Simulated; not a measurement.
**Electron scattering at the Σ5 (310) boundary in bcc Ta with Cu (substitutional)**

Wanted: what the Σ5 (310) boundary in bcc Ta with Cu (substitutional) costs an interconnect.

Program: an electronic-structure code. Level of theory: plane-wave DFT, PBE, PAW files; relaxation of a bicrystal slab with its lowest layers held; PAW set soft_1, in the first sound run; inputs show where later runs differ. Results are calculated unless marked as measured.

### Step 1. Starting point

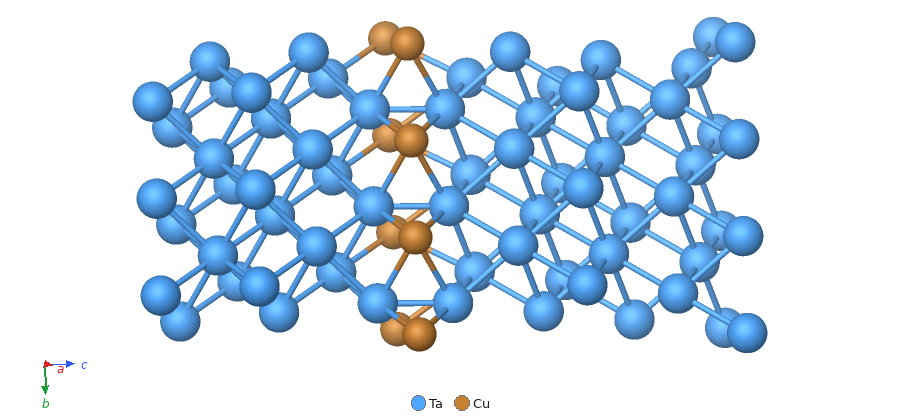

The starting structure, seen from the side, with the c axis across the page (tantalum blue, copper orange). 1×3×1 cells are drawn. Some periodic images of atoms are drawn too.

The cell holds 19 atoms: 18 Ta and 1 Cu. Cell: a = 5.477 Å, b = 3.303 Å, c = 30.199 Å, α = 90.0°, β = 90.0°, γ = 72.5°. It derives from Ta. built on the (3 1 0) plane; 1 overlapping atoms removed and the grains opened by 0.4 Å. Vacuum lies along c.

### Step 2. Relaxing the bicrystal

The boundary is built by mirroring the lower grain in the boundary plane and removing any atoms that overlap; then the Cu is put in at the boundary. A thin bicrystal slab is relaxed first, with the lowest layers held and the upper grain free to shift and open.

File input.yaml:

```yaml
crystal:
  lattice:
    - [5.4766761838, 0.0, 0.0]
    - [0.9957593061, 3.1488674087, 0.0]
    - [0.0, 0.0, 30.1985010762]
  atoms:
    - { symbol: Ta, position: [0.7999999999, 0.6, 0.1655711317] }
    - { symbol: Ta, position: [0.1999999999, 0.9, 0.2001543439] }
    - { symbol: Ta, position: [0.5999999999, 0.2, 0.2347375561] }
    - { symbol: Ta, position: [1.0, 0.5, 0.2693207683] }
    - { symbol: Ta, position: [0.4, 0.8, 0.3039039805] }
    - { symbol: Ta, position: [0.8, 0.1, 0.3384871927] }
    - { symbol: Ta, position: [0.2, 0.4, 0.373070405] }
    - { symbol: Ta, position: [0.6, 0.7, 0.4076536172] }
    - { symbol: Cu, position: [0.0, 0.0, 0.4422368294] }
    - { symbol: Ta, position: [0.6, 0.7, 0.4900657321] }
    - { symbol: Ta, position: [0.2, 0.4, 0.5246489443] }
    - { symbol: Ta, position: [0.8, 0.1, 0.5592321565] }
    - { symbol: Ta, position: [0.4, 0.8, 0.5938153687] }
    - { symbol: Ta, position: [1.0, 0.5, 0.6283985809] }
    - { symbol: Ta, position: [0.5999999999, 0.2, 0.6629817931] }
    - { symbol: Ta, position: [0.1999999999, 0.9, 0.6975650053] }
    - { symbol: Ta, position: [0.7999999999, 0.6, 0.7321482175] }
    - { symbol: Ta, position: [0.3999999999, 0.3, 0.7667314297] }
    - { symbol: Ta, position: [0.9999999999, 0.0, 0.8013146419] }
kpoints:
  mp_grid: { grid: [7, 7, 1] }
hamiltonian:
  xc: pbe
  pseudopotentials: { kind: paw, paw: { folder: soft_1 } }
scf:
  occupations: { method: fermi_dirac, width: 0.1 }
relax:
  f_tol: 0.03
  max_steps: 80
  constraints: [{ sites: [0, 1, 2] }]
```

Launch:

```
> dft run input.yaml --threads 4 --pin off --max-ram 15360MiB --backend cpu --events-out ev --progress --plain --runs-dir out
```

Numbers of over 12 decimals in the logs are rounded to 6 here.

What it wrote:

```text
Engine: dft, aarch64-unknown-linux-gnu
Pseudopotentials: kind: paw
Pseudopotential: Ta, paw, valence charge 13, recommended cutoff 420 eV (normal), soft_1/Ta.paw
Pseudopotential: Cu, paw, valence charge 19, recommended cutoff 420 eV (normal), soft_1/Cu.paw
Functional definition: PBE
  parameter kappa = 0.804
  parameter beta = 0.066725
  exchange = pbe_x(kappa = kappa, mu = beta*pi^2/3)
  correlation = pbe_c(beta = beta)
Crystal: 19 atoms, lattice volume = 520.783 Å³
Basis set: ecut = 420 eV, 10209 PW (Γ), exchange–correlation on 80×48×432 points (8 copies of the dense FFT grid, shifted against one another)
Bands: 152, of which v1, the nominal top of the filled ones, is band 127 counted from 1 (126 counted from 0)
Symmetry: 2 space group operations
Space group: Cm (ITA 8), of the structure as read, at distance tolerance 8.0e-5 Å
k-points: 16 of 49 (time reversal used)
Non-local potential: Ta, projectors of the file, l = 0: 3, l = 1: 2, l = 2: 2, l = 3: 1
Non-local potential: Cu, projectors of the file, l = 0: 3, l = 1: 2, l = 2: 3, l = 3: 1
PAW form: soft (Blöchl's): semilocal exchange-correlation on the pseudo side does not see the compensation charge
PAW one-centre angular grid: Ta, 590 points (default); XC on 64 Gauss nodes
PAW one-centre angular grid: Cu, 590 points (default); XC on 64 Gauss nodes
Initial density: superposition of atomic densities (neutral atoms: chi_scale 0, normalization atom)
Initial wavefunctions: pseudopotential atomic-orbital guess
Functional: x = pbe(κ = 0.804, μ = 0.219515), c = pbe(β = 0.066725)
SCF iter   1: F=—  HF=-185437.645177 eV  |F-HF|=—  |Δ(HF+E_count)|=         —  Δρ=3.64e-1  dr2=1.05e3  ethr=3.10e-3  ⟨swp⟩=9.2  Hψ=11274  notcnv=0  defer=1
preconditioner: auto → LDOS  [metal: Δε(μ)=0.014 eV  Ē_g=4.284 eV  σ=0.100 eV  W_gap=0.04  n_scr=122 (ndim 8)  ℏωp=16.4 eV  f_vac=0.267  D(μ)=15.40/eV (n_scr^D=104)  β→1.0]
SCF iter   2: F=—  HF=-185436.162860 eV  |F-HF|=—  |Δ(HF+E_count)|=    1.48e0  Δρ=1.27e-1  dr2=1.30e3  ethr=3.10e-3  ⟨swp⟩=16.2  Hψ=17703  notcnv=0  defer=14
SCF iter   3: F=—  HF=-185439.967606 eV  |F-HF|=—  |Δ(HF+E_count)|=    3.80e0  Δρ=1.55e-1  dr2=2.85e2  ethr=3.10e-3  ⟨swp⟩=11.2  Hψ=10023  notcnv=0  defer=12
SCF iter   4: F=—  HF=-185423.519922 eV  |F-HF|=—  |Δ(HF+E_count)|=    1.64e1  Δρ=1.02e-1  dr2=4.41e1  ethr=3.10e-3  ⟨swp⟩=12.1  Hψ=10208  notcnv=0  defer=23
SCF iter   5: F=—  HF=-185416.696669 eV  |F-HF|=—  |Δ(HF+E_count)|=    6.82e0  Δρ=4.47e-2  dr2=2.51e1  ethr=3.10e-3  ⟨swp⟩=4.0  Hψ=6484  notcnv=0  defer=7
SCF iter   6: F=—  HF=-185415.359302 eV  |F-HF|=—  |Δ(HF+E_count)|=    1.34e0  Δρ=2.03e-2  dr2=4.02e0  ethr=3.10e-3  ⟨swp⟩=3.6  Hψ=4073  notcnv=0  defer=9
SCF iter   7: F=—  HF=-185415.128999 eV  |F-HF|=—  |Δ(HF+E_count)|=   2.30e-1  Δρ=4.27e-3  dr2=3.71e-1  ethr=1.59e-3  ⟨swp⟩=2.8  Hψ=3718  notcnv=0  defer=8
SCF iter   8: F=—  HF=-185415.104939 eV  |F-HF|=—  |Δ(HF+E_count)|=   2.41e-2  Δρ=2.94e-3  dr2=1.86e-1  ethr=1.47e-4  ⟨swp⟩=3.3  Hψ=3490  notcnv=0  defer=13
SCF iter   9: F=—  HF=-185415.123007 eV  |F-HF|=—  |Δ(HF+E_count)|=   1.81e-2  Δρ=6.92e-3  dr2=3.26e-1  ethr=7.35e-5  ⟨swp⟩=2.1  Hψ=3447  notcnv=0  defer=7
SCF iter  10: F=—  HF=-185415.105101 eV  |F-HF|=—  |Δ(HF+E_count)|=   1.79e-2  Δρ=3.67e-3  dr2=8.38e-2  ethr=7.35e-5  ⟨swp⟩=1.4  Hψ=2832  notcnv=0  defer=7
SCF iter  11: F=—  HF=-185415.099758 eV  |F-HF|=—  |Δ(HF+E_count)|=   5.34e-3  Δρ=7.64e-4  dr2=3.94e-3  ethr=3.31e-5  ⟨swp⟩=2.0  Hψ=2589  notcnv=0  defer=7
SCF iter  12: F=—  HF=-185415.099990 eV  |F-HF|=—  |Δ(HF+E_count)|=   2.32e-4  Δρ=1.55e-4  dr2=1.11e-4  ethr=1.56e-6  ⟨swp⟩=2.2  Hψ=3348  notcnv=0  defer=7
SCF iter  13: F=-185415.100048 eV  HF=-185415.100047 eV  |F-HF|=1.09e-6  |Δ(HF+E_count)|=   5.73e-5  Δρ=2.37e-5  dr2=9.36e-6  ethr=8.89e-9  ⟨swp⟩=3.8  Hψ=9386  notcnv=0
SCF 1 converged in 13 iterations: F = -185415.100048 eV  dr2 = 9.36e-6
  greatest PAW one-centre occupation: 0.999 electrons in one spin orbital (limit 2), on the Cu atom at site 8 (counted from 0), in its partial waves of l = 0
relax step   1: F+E_penalty+E_count = -185415.10004835 eV  Δ(F+E_penalty+E_count) = +0.000e0 eV  max|allowed force component| = 1.998e0 eV/Å  Δτ_max = 0.0000 Å  (13 SCF iters, dr2 threshold 2.25e-5 eV, accepted)
Initial density: handed on by an earlier stage of this run
Initial wavefunctions: those handed on with the density
SCF iter   1: F=—  HF=-185416.206651 eV  |F-HF|=—  |Δ(HF+E_count)|=         —  Δρ=1.51e-2  dr2=8.30e0  ethr=3.10e-3  ⟨swp⟩=8.8  Hψ=6079  notcnv=0  defer=13
preconditioner: auto → LDOS  [metal: Δε(μ)=0.005 eV  Ē_g=3.837 eV  σ=0.100 eV  W_gap=0.01  n_scr=122 (ndim 8)  ℏωp=16.4 eV  f_vac=0.276  D(μ)=22.17/eV (n_scr^D=214)  β→1.0]
SCF iter   2: F=—  HF=-185415.811216 eV  |F-HF|=—  |Δ(HF+E_count)|=   3.95e-1  Δρ=7.36e-3  dr2=1.07e0  ethr=3.10e-3  ⟨swp⟩=3.4  Hψ=3622  notcnv=0  defer=10
SCF iter   3: F=—  HF=-185415.712788 eV  |F-HF|=—  |Δ(HF+E_count)|=   9.84e-2  Δρ=2.90e-3  dr2=1.43e-1  ethr=4.23e-4  ⟨swp⟩=3.4  Hψ=4345  notcnv=0  defer=9
SCF iter   4: F=—  HF=-185415.688126 eV  |F-HF|=—  |Δ(HF+E_count)|=   2.47e-2  Δρ=8.94e-4  dr2=8.49e-3  ethr=5.64e-5  ⟨swp⟩=2.2  Hψ=3815  notcnv=0  defer=7
SCF iter   5: F=—  HF=-185415.688049 eV  |F-HF|=—  |Δ(HF+E_count)|=   7.66e-5  Δρ=7.78e-4  dr2=2.07e-3  ethr=3.36e-6  ⟨swp⟩=2.6  Hψ=4549  notcnv=0  defer=7
SCF iter   6: F=—  HF=-185415.687796 eV  |F-HF|=—  |Δ(HF+E_count)|=   2.53e-4  Δρ=1.22e-4  dr2=1.27e-4  ethr=8.20e-7  ⟨swp⟩=2.2  Hψ=4383  notcnv=0  defer=7
SCF iter   7: F=-185415.687807 eV  HF=-185415.687809 eV  |F-HF|=2.65e-6  |Δ(HF+E_count)|=   1.31e-5  Δρ=4.18e-5  dr2=9.64e-6  ethr=3.95e-8  ⟨swp⟩=3.0  Hψ=8616  notcnv=0
SCF 2 converged in 7 iterations: F = -185415.687807 eV  dr2 = 9.64e-6
relax step   2: F+E_penalty+E_count = -185415.68780662 eV  Δ(F+E_penalty+E_count) = -5.878e-1 eV  max|allowed force component| = 7.809e-1 eV/Å  Δτ_max = 0.1949 Å  (7 SCF iters, dr2 threshold 1.00e-4 eV, accepted)
SCF iter   1: F=—  HF=-185416.077725 eV  |F-HF|=—  |Δ(HF+E_count)|=         —  Δρ=1.24e-2  dr2=1.46e1  ethr=3.10e-3  ⟨swp⟩=6.6  Hψ=5980  notcnv=0  defer=6
preconditioner: auto → LDOS  [metal: Δε(μ)=0.011 eV  Ē_g=3.865 eV  σ=0.100 eV  W_gap=0.03  n_scr=122 (ndim 8)  ℏωp=16.4 eV  f_vac=0.280  D(μ)=21.76/eV (n_scr^D=202)  β→1.0]
SCF iter   2: F=—  HF=-185415.856053 eV  |F-HF|=—  |Δ(HF+E_count)|=   2.22e-1  Δρ=3.74e-3  dr2=3.13e-1  ethr=3.10e-3  ⟨swp⟩=1.5  Hψ=2832  notcnv=0  defer=6
SCF iter   3: F=—  HF=-185415.857826 eV  |F-HF|=—  |Δ(HF+E_count)|=   1.77e-3  Δρ=5.32e-3  dr2=1.30e-1  ethr=1.24e-4  ⟨swp⟩=2.0  Hψ=4817  notcnv=0  defer=6
SCF iter   4: F=—  HF=-185415.841153 eV  |F-HF|=—  |Δ(HF+E_count)|=   1.67e-2  Δρ=2.58e-3  dr2=2.36e-2  ethr=5.14e-5  ⟨swp⟩=2.0  Hψ=4587  notcnv=0  defer=6
SCF iter   5: F=—  HF=-185415.838096 eV  |F-HF|=—  |Δ(HF+E_count)|=   3.06e-3  Δρ=2.27e-4  dr2=1.16e-3  ethr=9.34e-6  ⟨swp⟩=2.4  Hψ=4610  notcnv=0  defer=6
SCF iter   6: F=—  HF=-185415.838043 eV  |F-HF|=—  |Δ(HF+E_count)|=   5.33e-5  Δρ=1.08e-4  dr2=1.27e-4  ethr=4.60e-7  ⟨swp⟩=2.0  Hψ=3273  notcnv=0  defer=6
SCF iter   7: F=-185415.838033 eV  HF=-185415.838046 eV  |F-HF|=1.24e-5  |Δ(HF+E_count)|=   2.33e-6  Δρ=3.66e-5  dr2=2.22e-5  ethr=1.51e-8  ⟨swp⟩=3.1  Hψ=8810  notcnv=0
SCF 3 converged in 7 iterations: F = -185415.838033 eV  dr2 = 2.22e-5
relax step   3: F+E_penalty+E_count = -185415.83803315 eV  Δ(F+E_penalty+E_count) = -1.502e-1 eV  max|allowed force component| = 1.782e-1 eV/Å  Δτ_max = 0.1945 Å  (7 SCF iters, dr2 threshold 3.81e-5 eV, accepted)
[... from here on, the SCF cycles and remarks between the steps are left out ...]
relax step   4: F+E_penalty+E_count = -185415.85823002 eV  Δ(F+E_penalty+E_count) = -2.020e-2 eV  max|allowed force component| = 7.755e-2 eV/Å  Δτ_max = 0.1237 Å  (8 SCF iters, dr2 threshold 1.98e-6 eV, accepted)
relax step   5: F+E_penalty+E_count = -185415.86111850 eV  Δ(F+E_penalty+E_count) = -2.888e-3 eV  max|allowed force component| = 3.708e-2 eV/Å  Δτ_max = 0.0311 Å  (8 SCF iters, accepted)
relax step   6: F+E_penalty+E_count = -185415.86275918 eV  Δ(F+E_penalty+E_count) = -1.641e-3 eV  max|allowed force component| = 5.893e-2 eV/Å  Δτ_max = 0.0271 Å  (8 SCF iters, accepted)
relax step   7: F+E_penalty+E_count = -185415.88419195 eV  Δ(F+E_penalty+E_count) = -2.143e-2 eV  max|allowed force component| = 2.400e-1 eV/Å  Δτ_max = 0.1954 Å  (10 SCF iters, accepted)
relax step   8: F+E_penalty+E_count = -185415.95844311 eV  Δ(F+E_penalty+E_count) = -7.425e-2 eV  max|allowed force component| = 3.645e-1 eV/Å  Δτ_max = 0.1935 Å  (7 SCF iters, dr2 threshold 5.76e-5 eV, accepted)
relax step   9: F+E_penalty+E_count = -185416.07237366 eV  Δ(F+E_penalty+E_count) = -1.139e-1 eV  max|allowed force component| = 4.367e-1 eV/Å  Δτ_max = 0.1936 Å  (7 SCF iters, dr2 threshold 1.00e-4 eV, accepted)
relax step  10: F+E_penalty+E_count = -185416.14184450 eV  Δ(F+E_penalty+E_count) = -6.947e-2 eV  max|allowed force component| = 3.396e-1 eV/Å  Δτ_max = 0.1949 Å  (6 SCF iters, dr2 threshold 1.00e-4 eV, accepted)
relax step  11: F+E_penalty+E_count = -185416.16240642 eV  Δ(F+E_penalty+E_count) = -2.056e-2 eV  max|allowed force component| = 2.243e-1 eV/Å  Δτ_max = 0.0980 Å  (6 SCF iters, dr2 threshold 6.97e-5 eV, accepted)
relax step  12: F+E_penalty+E_count = -185416.17890138 eV  Δ(F+E_penalty+E_count) = -1.649e-2 eV  max|allowed force component| = 7.147e-2 eV/Å  Δτ_max = 0.1813 Å  (7 SCF iters, dr2 threshold 2.20e-5 eV, accepted)
relax step  13: F+E_penalty+E_count = -185416.18089135 eV  Δ(F+E_penalty+E_count) = -1.990e-3 eV  max|allowed force component| = 7.087e-2 eV/Å  Δτ_max = 0.0953 Å  (10 SCF iters, accepted)
relax step  14: F+E_penalty+E_count = -185416.18219936 eV  Δ(F+E_penalty+E_count) = -1.308e-3 eV  max|allowed force component| = 3.963e-2 eV/Å  Δτ_max = 0.0166 Å  (7 SCF iters, accepted)
SCF iter   1: F=—  HF=-185416.182474 eV  |F-HF|=—  |Δ(HF+E_count)|=         —  Δρ=5.74e-4  dr2=7.89e-3  ethr=4.34e-5  ⟨swp⟩=2.0  Hψ=3897  notcnv=0  defer=7
preconditioner: auto → LDOS  [metal: Δε(μ)=0.010 eV  Ē_g=3.915 eV  σ=0.100 eV  W_gap=0.02  n_scr=122 (ndim 8)  ℏωp=16.4 eV  f_vac=0.288  D(μ)=20.33/eV (n_scr^D=180)  β→1.0]
SCF iter   2: F=—  HF=-185416.182177 eV  |F-HF|=—  |Δ(HF+E_count)|=   2.97e-4  Δρ=2.41e-4  dr2=6.64e-4  ethr=3.12e-6  ⟨swp⟩=1.8  Hψ=2815  notcnv=0  defer=7
SCF iter   3: F=—  HF=-185416.182126 eV  |F-HF|=—  |Δ(HF+E_count)|=   5.02e-5  Δρ=2.32e-4  dr2=2.33e-4  ethr=2.63e-7  ⟨swp⟩=2.0  Hψ=4497  notcnv=0  defer=7
SCF iter   4: F=—  HF=-185416.182097 eV  |F-HF|=—  |Δ(HF+E_count)|=   2.97e-5  Δρ=1.08e-4  dr2=4.24e-5  ethr=9.20e-8  ⟨swp⟩=2.0  Hψ=4468  notcnv=0  defer=7
SCF iter   5: F=—  HF=-185416.182413 eV  |F-HF|=—  |Δ(HF+E_count)|=   3.16e-4  Δρ=1.83e-5  dr2=1.37e-6  ethr=1.67e-8  ⟨swp⟩=2.2  Hψ=4411  notcnv=0  defer=7
SCF iter   6: F=—  HF=-185416.182413 eV  |F-HF|=—  |Δ(HF+E_count)|=   9.83e-8  Δρ=7.87e-6  dr2=2.33e-7  ethr=5.41e-10  ⟨swp⟩=2.0  Hψ=4100  notcnv=0  defer=7
SCF iter   7: F=-185416.182413 eV  HF=-185416.182413 eV  |F-HF|=4.39e-9  |Δ(HF+E_count)|=   8.27e-8  Δρ=1.33e-6  dr2=1.29e-8  ethr=3.95e-11  ⟨swp⟩=4.6  Hψ=7593  notcnv=0
SCF 15 converged in 7 iterations: F = -185416.182413 eV  dr2 = 1.29e-8
relax step  15: F+E_penalty+E_count = -185416.18241298 eV  Δ(F+E_penalty+E_count) = -2.136e-4 eV  max|allowed force component| = 1.385e-2 eV/Å  Δτ_max = 0.0090 Å  (7 SCF iters, accepted)
SCF converged after 7 iterations
Free energy (F): -185416.182413 eV
Harris-Foulkes:  -185416.182413 eV  (|F-HF|=4.39e-9)
Internal energy: -185415.505843 eV  (E = F + TS)
E sigma→0 (E₀):  -185415.844128 eV
Entropy (-TS):   -0.676570 eV (-35.609 meV/atom)
Fermi energy:    10.774248 eV
--- Per-component energies (eV) ---
  E_band       = -4232.424111
  E_kinetic    = 7327.002633
  E_local      = -224884.847584  (includes V_loc(G=0)·N_el)
  E_nonlocal   = 686.335688
  E_hartree    = 109753.800416
  E_xc         = -5840.517964
  E_vxc        = -4279.827828  (∫ρ·V_xc dr)
  E_paw        = -151293.693477  (= ΣΔE_a)
  E_vpaw       = -2588.689390  (= ΣTr[D̂ρ^β])
  E_aug_tail   = 0.002678  (compensation charges beyond the density's cutoff)
  E_ewald      = 78836.411768
  E_smearing   = -0.676570  (= −TS)
  E_closure    = -0.000000  (closes the sum)
  Σ components = -185416.182413   (vs F -185416.182413, Δ=0.00e0)
--- Forces (eV/Å), atoms counted from 1 ---
  atom   1  Ta     0.01264129    -0.00399753     1.71591141
  atom   2  Ta    -0.49912433     0.15783697    -0.75805344
  atom   3  Ta     0.48015188    -0.15183736    -0.96183874
  atom   4  Ta    -0.00020118     0.00006362    -0.00100679
  atom   5  Ta    -0.00016203     0.00005124     0.00115886
  atom   6  Ta     0.00079281    -0.00025071     0.00441004
  atom   7  Ta     0.00231144    -0.00073094    -0.00756129
  atom   8  Ta     0.00392021    -0.00123968     0.00941267
  atom   9  Cu     0.00361538    -0.00114328     0.00869990
  atom  10  Ta    -0.00579272     0.00183182     0.00083015
  atom  11  Ta    -0.00239029     0.00075588    -0.01384805
  atom  12  Ta     0.00329291    -0.00104131     0.00387001
  atom  13  Ta     0.00020104    -0.00006357    -0.00371381
  atom  14  Ta    -0.00258243     0.00081664     0.00024385
  atom  15  Ta    -0.00100087     0.00031650     0.00107019
  atom  16  Ta     0.00169829    -0.00053705     0.00053840
  atom  17  Ta     0.00447441    -0.00141493    -0.00190938
  atom  18  Ta    -0.00279080     0.00088253    -0.00081388
  atom  19  Ta     0.00094369    -0.00029842     0.00261244
  max |Σ_I F_I| component: 1.25e-5 eV/Å
--- Relaxed structure (15 steps of the walk, 15 accepted, 0 SCFs on fresh bases) ---
  F+E_penalty+E_count = -185416.18241298 eV   max|allowed force component| = 1.385e-2 eV/Å
  atoms:
    - { symbol: Ta, position: [0.7999999999, 0.600000, 0.165571] }
    - { symbol: Ta, position: [0.200000, 0.900000, 0.200154] }
    - { symbol: Ta, position: [0.600000, 0.200000, 0.234738] }
    - { symbol: Ta, position: [1.000892, 0.499554, 0.268509] }
    - { symbol: Ta, position: [0.401753, 0.799123, 0.305199] }
    - { symbol: Ta, position: [0.803882, 0.098059, 0.339069] }
    - { symbol: Ta, position: [0.199601, 0.400199, 0.373156] }
    - { symbol: Ta, position: [0.585101, 0.707450, 0.407113] }
    - { symbol: Cu, position: [0.083526, -0.041763, 0.439086] }
    - { symbol: Ta, position: [0.801929, 0.599036, 0.486031] }
    - { symbol: Ta, position: [0.378504, 0.310748, 0.499873] }
    - { symbol: Ta, position: [0.991104, 0.00444803, 0.547584] }
    - { symbol: Ta, position: [0.576618, 0.711691, 0.577894] }
    - { symbol: Ta, position: [1.184514, 0.407743, 0.614850] }
    - { symbol: Ta, position: [0.778550, 0.110725, 0.648991] }
    - { symbol: Ta, position: [0.380043, 0.809979, 0.685782] }
    - { symbol: Ta, position: [0.976832, 0.511584, 0.719370] }
    - { symbol: Ta, position: [0.562691, 0.218654, 0.755224] }
    - { symbol: Ta, position: [1.159123, -0.079561, 0.782192] }
```

The job ended after 11 min (4 threads of Arm Neoverse V1, shared host; peak memory 2.2 GiB).

(Part 1 of 2 ends here.)

[Logs are printed without paths, hosts, clocks, repeated set-up lines and the standing remarks that a program may print on its own settings, such as how far it seeks lower states.]

[Hosts, paths, dates, database ids (printed as entryN), source tags and the programs' standing remarks are cut or masked in the printed files.]
